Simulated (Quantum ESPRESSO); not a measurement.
# 1T-SnSSe, 2 layers, AA stacking, stepped through the field along the normal, part 3 of 4

Wanted: a table for 1T-SnSSe, 2 layers, AA stacking against the field along the normal, and what can be fitted to it.

Quantum ESPRESSO 7.5; plane-wave DFT, PBE, GBRV ultrasoft pseudopotentials.

So far. Step 2 (Variable-cell relaxation of the reference):  The last row is no step: it is a fresh SCF in the final cell with a new plane-wave basis, +23 meV from the row before, a sign that the cell is biased by the basis (Pulay stress).

## 5. Band structure, 0 V/Å

Bands along a path place the edges.

The input, m0.bands.in:

```
&control
  prefix = 'm0.bands'
  outdir = './out'
  pseudo_dir = './pseudo'
  calculation = 'bands'
  tefield = .true.
  dipfield = .true.
/
&system
  ibrav = 0
  nat = 6
  ntyp = 3
  ecutwfc = 40
  ecutrho = 200
  occupations = 'smearing'
  smearing = 'fd'
  degauss = 0.002
  edir = 3
  emaxpos = 0.97
  eopreg = 0.04
  eamp = 0.0
  nbnd = 32
/
&electrons
  conv_thr = 1e-07
  mixing_beta = 0.4
  electron_maxstep = 120
  mixing_mode = 'local-TF'
/
ATOMIC_SPECIES
  Se  78.9710  se_pbe_v1.uspp.F.UPF
  Sn  118.7100  sn_pbe_v1.4.uspp.F.UPF
  S   32.0600  s_pbe_v1.4.uspp.F.UPF
CELL_PARAMETERS angstrom
  3.72987848400000 0.00000000000000 0.00000000000000
  -1.86493924200000 3.23016952000000 0.00000000000000
  0.00000000000000 0.00000000000000 24.29574204000000
ATOMIC_POSITIONS crystal
  Se  0.666666666700 0.333333333300 0.314035330300
  Sn  0.000000000000 0.000000000000 0.380919735500
  S   0.333333333300 0.666666666700 0.441390352300
  Se  0.666666666700 0.333333333300 0.560058487900
  Sn  0.000000000000 0.000000000000 0.626892341000
  S   0.333333333300 0.666666666700 0.687364742000
K_POINTS crystal_b
4
  0.0000000000 0.0000000000 0.0000000000 10
  0.5000000000 0.0000000000 0.0000000000 10
  0.3333333333 0.3333333333 0.0000000000 10
  0.0000000000 0.0000000000 0.0000000000 1
```

On the command line:

```sh
$ cp -r out/m0.scf.save out/m0.bands.save
$ cp out/m0.scf.xml out/m0.bands.xml
$ OMP_NUM_THREADS=1 mpirun -n 4 pw.x -nk 4 -in m0.bands.in > m0.bands.out
```

What it wrote:

```text
[banner, memory and clock lines left out]
Program PWSCF v.7.5 starts

          URL

     Presently no symmetry can be used with electric field

     Atomic positions and unit cell read from directory:
     ./out/m0.bands.save/

     G-vector sticks info

     bravais-lattice index     =            0
     lattice parameter (alat)  =       7.0484  a.u.
     unit-cell volume          =    1975.3623 (a.u.)^3
     number of atoms/cell      =            6
     number of atomic types    =            3
     number of electrons       =        52.00
     number of Kohn-Sham states=           32
     kinetic-energy cutoff     =      40.0000  Ry
     charge density cutoff     =     200.0000  Ry
     Exchange-correlation=  SLA  PW   PBX  PBC
                           (   1   4   3   4   0   0   0)

     celldm(1)=   7.048449  celldm(2)=   0.000000  celldm(3)=   0.000000
     celldm(4)=   0.000000  celldm(5)=   0.000000  celldm(6)=   0.000000

     crystal axes: (cart. coord. in units of alat)
               a(1) = (   1.000000   0.000000   0.000000 )
               a(2) = (  -0.500000   0.866025   0.000000 )
               a(3) = (   0.000000   0.000000   6.513816 )

     reciprocal axes: (cart. coord. in units 2 pi/alat)
               b(1) = (  1.000000  0.577350 -0.000000 )
               b(2) = (  0.000000  1.154701  0.000000 )
               b(3) = (  0.000000 -0.000000  0.153520 )

     PseudoPot. # 1 for Se read from file:
     ./pseudo/se_pbe_v1.uspp.F.UPF
     Pseudo is Ultrasoft + core correction, Zval =  6.0
     Generated by new atomic code, or converted to UPF format
     Using radial grid of  877 points,  6 beta functions with:
                l(1) =   0
                l(2) =   0
                l(3) =   1
                l(4) =   1
                l(5) =   2
                l(6) =   2
     Q(r) pseudized with  8 coefficients,  rinner =    1.300   1.300   1.300
                                                       1.300   1.300

     PseudoPot. # 2 for Sn read from file:
     ./pseudo/sn_pbe_v1.4.uspp.F.UPF
     Pseudo is Ultrasoft + core correction, Zval = 14.0
     Generated by new atomic code, or converted to UPF format
     Using radial grid of  891 points,  6 beta functions with:
                l(1) =   0
                l(2) =   0
                l(3) =   1
                l(4) =   1
                l(5) =   2
                l(6) =   2
     Q(r) pseudized with  8 coefficients,  rinner =    1.350   1.350   1.350
                                                       1.350   1.350

     PseudoPot. # 3 for S  read from file:
     ./pseudo/s_pbe_v1.4.uspp.F.UPF
     Pseudo is Ultrasoft + core correction, Zval =  6.0
     Generated by new atomic code, or converted to UPF format
     Using radial grid of  907 points,  6 beta functions with:
                l(1) =   0
                l(2) =   0
                l(3) =   1
                l(4) =   1
                l(5) =   2
                l(6) =   2
     Q(r) pseudized with  8 coefficients,  rinner =    1.300   1.300   1.300
                                                       1.300   1.300

     atomic species   valence    mass     pseudopotential
     Se                6.00    78.97100     Se( 1.00)
     Sn               14.00   118.71000     Sn( 1.00)
     S                 6.00    32.06000     S ( 1.00)

     No symmetry found

   Cartesian axes

     site n.     atom                  positions (alat units)
         1        Se     tau(   1) = (   0.5000000   0.2886751   2.0455684  )
         2        Sn     tau(   2) = (   0.0000000   0.0000000   2.4812411  )
         3        S      tau(   3) = (  -0.0000000   0.5773503   2.8751355  )
         4        Se     tau(   4) = (   0.5000000   0.2886751   3.6481179  )
         5        Sn     tau(   5) = (   0.0000000   0.0000000   4.0834613  )
         6        S      tau(   6) = (  -0.0000000   0.5773503   4.4773674  )

     number of k points=    31  Fermi-Dirac smearing, width (Ry)=  0.0020
                       cart. coord. in units 2pi/alat
        k(    1) = (   0.0000000   0.0000000   0.0000000), wk =   0.0645161
        k(    2) = (   0.0500000   0.0288675   0.0000000), wk =   0.0645161
        k(    3) = (   0.1000000   0.0577350   0.0000000), wk =   0.0645161
        k(    4) = (   0.1500000   0.0866025   0.0000000), wk =   0.0645161
        k(    5) = (   0.2000000   0.1154701   0.0000000), wk =   0.0645161
        k(    6) = (   0.2500000   0.1443376   0.0000000), wk =   0.0645161
        k(    7) = (   0.3000000   0.1732051   0.0000000), wk =   0.0645161
        k(    8) = (   0.3500000   0.2020726   0.0000000), wk =   0.0645161
        k(    9) = (   0.4000000   0.2309401   0.0000000), wk =   0.0645161
        k(   10) = (   0.4500000   0.2598076   0.0000000), wk =   0.0645161
        k(   11) = (   0.5000000   0.2886751   0.0000000), wk =   0.0645161
        k(   12) = (   0.4833333   0.3175426   0.0000000), wk =   0.0645161
        k(   13) = (   0.4666667   0.3464102   0.0000000), wk =   0.0645161
        k(   14) = (   0.4500000   0.3752777   0.0000000), wk =   0.0645161
        k(   15) = (   0.4333333   0.4041452   0.0000000), wk =   0.0645161
        k(   16) = (   0.4166667   0.4330127   0.0000000), wk =   0.0645161
        k(   17) = (   0.4000000   0.4618802   0.0000000), wk =   0.0645161
        k(   18) = (   0.3833333   0.4907477   0.0000000), wk =   0.0645161
        k(   19) = (   0.3666667   0.5196152   0.0000000), wk =   0.0645161
        k(   20) = (   0.3500000   0.5484828   0.0000000), wk =   0.0645161
        k(   21) = (   0.3333333   0.5773503   0.0000000), wk =   0.0645161
        k(   22) = (   0.3000000   0.5196152   0.0000000), wk =   0.0645161
        k(   23) = (   0.2666667   0.4618802   0.0000000), wk =   0.0645161
        k(   24) = (   0.2333333   0.4041452   0.0000000), wk =   0.0645161
        k(   25) = (   0.2000000   0.3464102   0.0000000), wk =   0.0645161
        k(   26) = (   0.1666667   0.2886751   0.0000000), wk =   0.0645161
        k(   27) = (   0.1333333   0.2309401   0.0000000), wk =   0.0645161
        k(   28) = (   0.1000000   0.1732051   0.0000000), wk =   0.0645161
        k(   29) = (   0.0666667   0.1154701   0.0000000), wk =   0.0645161
        k(   30) = (   0.0333333   0.0577350   0.0000000), wk =   0.0645161
        k(   31) = (   0.0000000   0.0000000   0.0000000), wk =   0.0645161

     Dense  grid:    94239 G-vectors     FFT dimensions: (  32,  32, 216)

     Smooth grid:    67487 G-vectors     FFT dimensions: (  30,  30, 192)

     The potential is recalculated from file :
     ./out/m0.bands.save/charge-density

     negative rho (up, down):  2.522E-04 0.000E+00

[...]
k = 0.4500 0.2598 0.0000 (  8452 PWs)   bands (ev):

   -21.1286 -21.0446 -21.0408 -20.9905 -20.9891 -20.9275 -20.8435 -20.8397
   -20.7895 -20.7878 -12.0101 -11.7917 -11.4317 -11.2126  -6.9042  -6.6742
    -4.5165  -4.1659  -2.5768  -2.3431  -2.0936  -1.9759  -0.8678  -0.5459
    -0.3775  -0.0805   1.1063   1.4291   4.2998   4.5894   5.4162   5.8746

          k = 0.5000 0.2887 0.0000 (  8448 PWs)   bands (ev):

   -21.1302 -21.0452 -21.0407 -20.9893 -20.9880 -20.9291 -20.8441 -20.8396
   -20.7883 -20.7867 -11.9178 -11.7022 -11.4466 -11.2309  -6.9763  -6.7492
    -4.5767  -4.2268  -2.5545  -2.3706  -2.1212  -1.9727  -0.8933  -0.5500
    -0.3909  -0.0924   1.0588   1.3857   4.2803   4.5740   5.3879   5.8486

          k = 0.4833 0.3175 0.0000 (  8472 PWs)   bands (ev):

   -21.1296 -21.0449 -21.0414 -20.9896 -20.9881 -20.9285 -20.8437 -20.8402
   -20.7887 -20.7867 -11.9118 -11.6963 -11.4442 -11.2286  -6.9766  -6.7506
    -4.5671  -4.2171  -2.5629  -2.4274  -2.1679  -1.9769  -0.8955  -0.5401
    -0.4229  -0.1365   1.1132   1.4304   4.3429   4.6239   5.4019   5.8018

          k = 0.4667 0.3464 0.0000 (  8468 PWs)   bands (ev):

   -21.1276 -21.0439 -21.0430 -20.9908 -20.9883 -20.9265 -20.8427 -20.8419
   -20.7898 -20.7869 -11.8938 -11.6788 -11.4375 -11.2221  -6.9780  -6.7550
    -4.5383  -4.1879  -2.6129  -2.5611  -2.2800  -2.0062  -0.9024  -0.5524
    -0.4788  -0.2452   1.2599   1.5475   4.5154   4.7621   5.4454   5.7458

          k = 0.4500 0.3753 0.0000 (  8453 PWs)   bands (ev):

   -21.1245 -21.0462 -21.0418 -20.9926 -20.9886 -20.9233 -20.8450 -20.8406
   -20.7916 -20.7873 -11.8645 -11.6503 -11.4273 -11.2123  -6.9815  -6.7628
    -4.4906  -4.1396  -2.7988  -2.6729  -2.3909  -2.0808  -0.9138  -0.6796
    -0.4849  -0.3482   1.4595   1.7016   4.7535   4.9589   5.5160   5.7419

          k = 0.4333 0.4041 0.0000 (  8453 PWs)   bands (ev):

   -21.1203 -21.0501 -21.0392 -20.9950 -20.9891 -20.9191 -20.8490 -20.8381
   -20.7940 -20.7877 -11.8249 -11.6118 -11.4152 -11.2007  -6.9890  -6.7749
    -4.4249  -4.0728  -3.0280  -2.8329  -2.4695  -2.2031  -0.9283  -0.8551
    -0.5260  -0.3728   1.6610   1.8656   4.9775   5.1879   5.5803   5.8483

          k = 0.4167 0.4330 0.0000 (  8459 PWs)   bands (ev):

   -21.1152 -21.0550 -21.0360 -20.9979 -20.9897 -20.9141 -20.8539 -20.8349
   -20.7969 -20.7883 -11.7763 -11.5649 -11.4034 -11.1895  -7.0020  -6.7915
    -4.3421  -3.9887  -3.2551  -3.0119  -2.5643  -2.3534  -1.0406  -0.9318
    -0.5664  -0.3629   1.8055   2.0384   5.1258   5.3635   5.6677   5.8415

          k = 0.4000 0.4619 0.0000 (  8473 PWs)   bands (ev):

   -21.1096 -21.0606 -21.0322 -21.0012 -20.9903 -20.9085 -20.8594 -20.8311
   -20.8001 -20.7889 -11.7206 -11.5114 -11.3949 -11.1816  -7.0213  -6.8125
    -4.2446  -3.8890  -3.4584  -3.1747  -2.7205  -2.5038  -1.1788  -0.9403
    -0.5850  -0.3545   1.8723   2.2075   5.2193   5.3408   5.8266   5.9257

          k = 0.3833 0.4907 0.0000 (  8477 PWs)   bands (ev):

   -21.1036 -21.0666 -21.0280 -21.0047 -20.9910 -20.9024 -20.8655 -20.8269
   -20.8037 -20.7896 -11.6600 -11.4546 -11.3924 -11.1803  -7.0459  -6.8367
    -4.1368  -3.7781  -3.6211  -3.3020  -2.9224  -2.6612  -1.2546  -0.9531
    -0.5842  -0.3547   1.8853   2.3427   5.2544   5.2884   5.9200   6.0969

          k = 0.3667 0.5196 0.0000 (  8477 PWs)   bands (ev):

   -21.0975 -21.0729 -21.0236 -21.0083 -20.9917 -20.8963 -20.8718 -20.8226
   -20.8073 -20.7903 -11.5972 -11.4129 -11.3847 -11.1888  -7.0720  -6.8610
    -4.0318  -3.7275  -3.6668  -3.3787  -3.1294  -2.8336  -1.2692  -0.9793
    -0.5676  -0.3649   1.8717   2.4303   5.2071   5.3161   6.0059   6.1834

          k = 0.3500 0.5485 0.0000 (  8503 PWs)   bands (ev):

   -21.0915 -21.0790 -21.0194 -21.0119 -20.9922 -20.8903 -20.8779 -20.8183
   -20.8109 -20.7908 -11.5357 -11.4315 -11.3356 -11.2088  -7.0932  -6.8806
    -3.9654  -3.7507  -3.5913  -3.3834  -3.3027  -2.9985  -1.2430  -1.0192
    -0.5426  -0.3825   1.8533   2.4735   5.1959   5.3189   6.0804   6.1953

          k = 0.3333 0.5774 0.0000 (  8469 PWs)   bands (ev):

   -21.0872 -21.0834 -21.0158 -21.0152 -20.9924 -20.8857 -20.8825 -20.8148
   -20.8141 -20.7910 -11.4878 -11.4650 -11.3050 -11.2269  -7.1020  -6.8888
    -3.9533  -3.7274  -3.5735  -3.3980  -3.3322  -3.0856  -1.2176  -1.0469
    -0.5279  -0.3939   1.8451   2.4845   5.2050   5.3083   6.1233   6.1773

          k = 0.3000 0.5196 0.0000 (  8465 PWs)   bands (ev):

   -21.0957 -21.0743 -21.0219 -21.0108 -20.9913 -20.8945 -20.8732 -20.8208
   -20.8098 -20.7899 -11.6317 -11.4280 -11.3812 -11.1694  -7.0542  -6.8428
    -3.9958  -3.7700  -3.6120  -3.3783  -3.1637  -2.8335  -1.3322  -0.9376
    -0.5813  -0.3477   1.8846   2.4675   5.1117   5.3979   6.0054   6.2260

          k = 0.2667 0.4619 0.0000 (  8455 PWs)   bands (ev):

   -21.1024 -21.0653 -21.0268 -21.0107 -20.9889 -20.9012 -20.8642 -20.8258
   -20.8095 -20.7876 -11.8715 -11.6559 -11.3487 -11.1308  -6.8940  -6.6843
    -4.0552  -3.7870  -3.5145  -3.2653  -2.7828  -2.4408  -1.4676  -0.8970
    -0.5464  -0.2951   1.9941   2.4590   4.9951   5.4459   5.9390   6.2013

          k = 0.2333 0.4041 0.0000 (  8443 PWs)   bands (ev):

   -21.1048 -21.0585 -21.0299 -21.0127 -20.9886 -20.9037 -20.8574 -20.8288
   -20.8115 -20.7874 -12.1703 -11.9473 -11.3813 -11.1508  -6.6278  -6.4179
    -3.9647  -3.7160  -3.2897  -3.0966  -2.3772  -2.0284  -1.4628  -0.9758
    -0.4049  -0.2613   2.1404   2.4801   4.9680   5.3469   5.9587   6.0976

          k = 0.2000 0.3464 0.0000 (  8431 PWs)   bands (ev):

   -21.1029 -21.0543 -21.0309 -21.0152 -20.9921 -20.9018 -20.8532 -20.8298
   -20.8140 -20.7909 -12.4919 -12.2635 -11.4766 -11.2289  -6.2985  -6.0869
    -3.7038  -3.4678  -3.1223  -2.8424  -1.9887  -1.6376  -1.2706  -0.9758
    -0.3972  -0.1544   2.2883   2.5311   5.0152   5.2666   5.7315   5.9512

          k = 0.1667 0.2887 0.0000 (  8425 PWs)   bands (ev):

   -21.0975 -21.0530 -21.0298 -21.0172 -20.9990 -20.8964 -20.8519 -20.8286
   -20.8159 -20.7978 -12.8037 -12.5717 -11.6147 -11.3494  -5.9802  -5.7526
    -3.3170  -3.0560  -2.8924  -2.5393  -1.6485  -1.2918  -0.9821  -0.8588
    -0.3899  -0.0631   2.4132   2.6204   5.0366   5.1954   5.3880   5.7123

          k = 0.1333 0.2309 0.0000 (  8431 PWs)   bands (ev):

   -21.0901 -21.0547 -21.0268 -21.0190 -21.0070 -20.8891 -20.8536 -20.8257
   -20.8177 -20.8058 -13.0819 -12.8478 -11.7692 -11.4891  -5.7593  -5.4647
    -2.8681  -2.5148  -2.4537  -2.1762  -1.3978  -0.9899  -0.8395  -0.6004
    -0.2181  -0.0234   2.5135   2.7322   4.8940   4.9713   5.1122   5.4865

          k = 0.1000 0.1732 0.0000 (  8397 PWs)   bands (ev):

   -21.0824 -21.0589 -21.0231 -21.0222 -21.0122 -20.8814 -20.8578 -20.8219
   -20.8209 -20.8110 -13.3105 -13.0752 -11.9152 -11.6240  -5.6624  -5.2558
    -2.3379  -1.9265  -1.8722  -1.6978  -1.2723  -0.7509  -0.7026  -0.3293
     0.0009   0.0294   2.5651   2.7849   4.5977   4.7307   4.8250   5.2831

          k = 0.0667 0.1155 0.0000 (  8355 PWs)   bands (ev):

   -21.0760 -21.0642 -21.0277 -21.0183 -21.0136 -20.8750 -20.8632 -20.8263
   -20.8171 -20.8124 -13.4796 -13.2435 -12.0330 -11.7345  -5.6435  -5.1340
    -1.7809  -1.4289  -1.3439  -1.2674  -0.9932  -0.5443  -0.4729  -0.1419
     0.0699   0.2215   2.3902   2.7440   4.1942   4.4087   4.7415   5.1118

          k = 0.0333 0.0577 0.0000 (  8393 PWs)   bands (ev):

   -21.0718 -21.0686 -21.0312 -21.0150 -21.0137 -20.8708 -20.8676 -20.8298
   -20.8138 -20.8125 -13.5831 -13.3467 -12.1090 -11.8064  -5.6517  -5.0776
    -1.5608  -1.0875  -0.9316  -0.8447  -0.6747  -0.4680  -0.0859   0.1219
     0.1453   0.3169   1.9913   2.6217   3.7158   3.9705   4.8836   5.0237

          k = 0.0000 0.0000 0.0000 (  8391 PWs)   bands (ev):

   -21.0703 -21.0703 -21.0324 -21.0137 -21.0137 -20.8694 -20.8694 -20.8310
   -20.8125 -20.8125 -13.6179 -13.3814 -12.1352 -11.8313  -5.6574  -5.0620
    -1.5532  -0.8442  -0.8442  -0.5864  -0.5864  -0.5069   0.1528   0.1528
     0.3316   0.3316   1.7552   2.5309   3.4768   3.7521   4.9426   4.9426

     XML data file, pseudopotentials, collected wavefunctions

                                        0.00s GPU  (     757 calls)
[key lines of the parts left out:]
Dipole field         -0.0004 Ry au,
```

Wall time 75 s (4 MPI ranks of Arm Neoverse V1, shared host); peak memory 0.46 GiB.

Numbers from this step:

| Property | Result |
| --- | --- |
| valence top, on the run's zero | 0.3316 eV |
| gap by band count | 0.7272 eV |

Band numbers count within the set of bands kept for display. The electronic bands at the labelled points (eV, zero at the highest filled level of the SCF mesh; v1 is the highest filled band, c1 the lowest empty one):

```csv
point,v4,v3,v2,v1,c1,c2,c3,c4
Γ,-0.18,-0.18,0.00,0.00,1.42,2.20,3.15,3.42
M,-1.23,-0.88,-0.72,-0.42,0.73,1.05,3.95,4.24
K,-1.55,-1.38,-0.86,-0.73,1.51,2.15,4.87,4.98
Γ,-0.18,-0.18,0.00,0.00,1.42,2.20,3.15,3.42
```

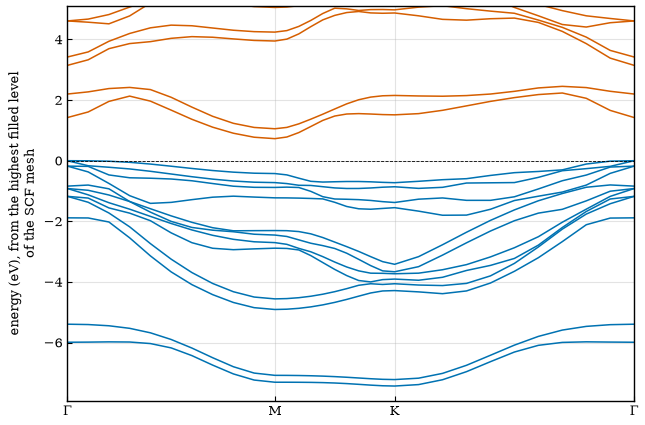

Electronic bands along the path; lines of filled and empty bands in two colours.

Along this path the valence top lies at Γ and the conduction bottom at M.

## 6. SCF with pw.x, 0.05 V/Å

The input, m1.scf.in:

```
&control
  prefix = 'm1.scf'
  outdir = './out'
  pseudo_dir = './pseudo'
  calculation = 'scf'
  tprnfor = .true.
  tefield = .true.
  dipfield = .true.
/
&system
  ibrav = 0
  nat = 6
  ntyp = 3
  ecutwfc = 40
  ecutrho = 200
  occupations = 'smearing'
  smearing = 'fd'
  degauss = 0.002
  edir = 3
  emaxpos = 0.97
  eopreg = 0.04
  eamp = 0.00097235
  nbnd = 32
/
&electrons
  conv_thr = 1e-09
  mixing_beta = 0.4
  electron_maxstep = 120
  mixing_mode = 'plain'
  startingpot = 'file'
/
ATOMIC_SPECIES
  Se  78.9710  se_pbe_v1.uspp.F.UPF
  Sn  118.7100  sn_pbe_v1.4.uspp.F.UPF
  S   32.0600  s_pbe_v1.4.uspp.F.UPF
CELL_PARAMETERS angstrom
  3.72987848400000 0.00000000000000 0.00000000000000
  -1.86493924200000 3.23016952000000 0.00000000000000
  0.00000000000000 0.00000000000000 24.29574204000000
ATOMIC_POSITIONS crystal
  Se  0.666666666700 0.333333333300 0.314035330300
  Sn  0.000000000000 0.000000000000 0.380919735500
  S   0.333333333300 0.666666666700 0.441390352300
  Se  0.666666666700 0.333333333300 0.560058487900
  Sn  0.000000000000 0.000000000000 0.626892341000
  S   0.333333333300 0.666666666700 0.687364742000
K_POINTS automatic
  6 6 1 0 0 0
```

On the command line:

```sh
$ cp -r out/m0.scf.save out/m1.scf.save
$ OMP_NUM_THREADS=1 mpirun -n 4 pw.x -nk 2 -in m1.scf.in > m1.scf.out
```

What it wrote:

```text
[banner, memory and clock lines left out]
Program PWSCF v.7.5 starts
[...]
number of electrons       =        52.00
     number of Kohn-Sham states=           32
     kinetic-energy cutoff     =      40.0000  Ry
     charge density cutoff     =     200.0000  Ry
[...]
number of k points=    20  Fermi-Dirac smearing, width (Ry)=  0.0020
[...]
Dense  grid:    94239 G-vectors     FFT dimensions: (  32,  32, 216)
[...]
The initial density is read from file :
[...]
negative rho (up, down):  2.522E-04 0.000E+00
[...]
Starting wfcs are   34 randomized atomic wfcs
[...]
negative rho (up, down):  2.521E-04 0.000E+00
[...]
estimated scf accuracy    <       0.00594041 Ry
[...]
negative rho (up, down):  2.505E-04 0.000E+00
[...]
estimated scf accuracy    <       0.06687023 Ry
[...]
negative rho (up, down):  2.506E-04 0.000E+00
[...]
estimated scf accuracy    <       0.00000603 Ry
[...]
negative rho (up, down):  2.511E-04 0.000E+00
[...]
estimated scf accuracy    <       0.00000439 Ry
[...]
negative rho (up, down):  2.513E-04 0.000E+00
[...]
estimated scf accuracy    <       0.00000115 Ry
[...]
negative rho (up, down):  2.515E-04 0.000E+00
[...]
estimated scf accuracy    <       0.00000026 Ry
[...]
negative rho (up, down):  2.516E-04 0.000E+00
[...]
estimated scf accuracy    <       0.00000001 Ry
[...]
negative rho (up, down):  2.517E-04 0.000E+00
[...]
estimated scf accuracy    <          4.1E-09 Ry
[...]
negative rho (up, down):  2.518E-04 0.000E+00
[...]
Computed dipole along edir(3) :
        Dipole               -0.0030 Ry au,         -0.0075 Debye
        Dipole field         -0.0000 Ry au,
        E field amplitude [Ha a.u.]:  9.7235E-04
        Potential amp.        0.0874 Ry
        Total length         44.0758 bohr
[...]
the Fermi energy is     0.6993 ev
!    total energy              =    -454.02158511 Ry
     estimated scf accuracy    <          2.6E-10 Ry
     smearing contrib. (-TS)   =      -0.00000002 Ry
     internal energy E=F+TS    =    -454.02158509 Ry
[...]
one-electron contribution =   -1948.65282122 Ry
     hartree contribution      =     992.13693322 Ry
     xc contribution           =    -162.43904368 Ry
     ewald contribution        =     664.93334075 Ry
     electric field correction =       0.00000583 Ry
     convergence has been achieved in   9 iterations
     negative rho (up, down):  2.518E-04 0.000E+00
[...]
Total force =     0.005741     Total SCF correction =     0.000078
[...]
```

Wall time 49 s (4 MPI ranks); peak memory 0.48 GiB; 3.3 min of CPU time.

Numbers from this step:

```
free energy                          : -6177.2784 eV
Fermi energy                         : 0.6993 eV
dipole along the normal              : -0.001561 e·Å
valence top, on the run's zero       : 0.3510 eV
conduction bottom, on the run's zero : 1.053 eV
gap by band count                    : 0.7022 eV
```

[end of part 3 of 4]

[Logs are printed without paths, hosts, clocks, repeated set-up lines and the standing remarks that a program may print on its own settings, such as how far it seeks lower states.]

[Hosts, paths, dates, database ids (printed as entryN), source tags and the programs' standing remarks are cut or masked in the printed files.]

[Maps of the electrostatic potential energy from the unnamed code leave out the sawtooth potential of an applied field or a dipole correction, so their vacuum need not be flat; planar profiles and work functions include it.]
